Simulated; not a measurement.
# Which band structure is which?

SiF and SiCl in single layers of one structure, both from a PBE calculation by the program. They differ in one element alone, F and Cl, which stand in one column of the periodic table. Each panel has its zero at its own valence-band top.

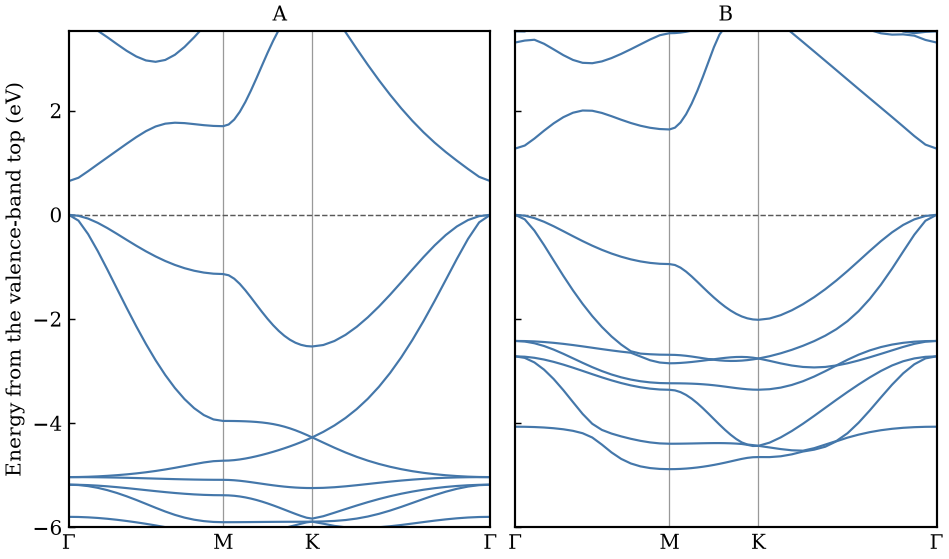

**Which panel shows which compound? The gap rises down the column in these runs.**

A is SiF and B is SiCl.

```
compound  a (Å)  gap on the path (eV)    kind  valence top  conduction bottom
     SiF   3.94                  0.65  direct            Γ                  Γ
    SiCl   3.89                  1.27  direct            Γ                  Γ
```

Both gaps are direct on this path.

What the underlying runs cost (SCF, bands and DOS, PBE-D3(BJ), 4 atoms, k-mesh 18×18×1, cutoff 420 eV), on shared hosts:

| formula | hardware | wall time |
| --- | --- | --- |
| SiF | 2 threads of Intel Xeon Platinum 8375C at 2.90GHz (Ice Lake) | 12 s |
| SiCl | 2 threads of Intel Xeon Platinum 8259CL at 2.50GHz (Skylake/Cascade Lake) | 13 s |
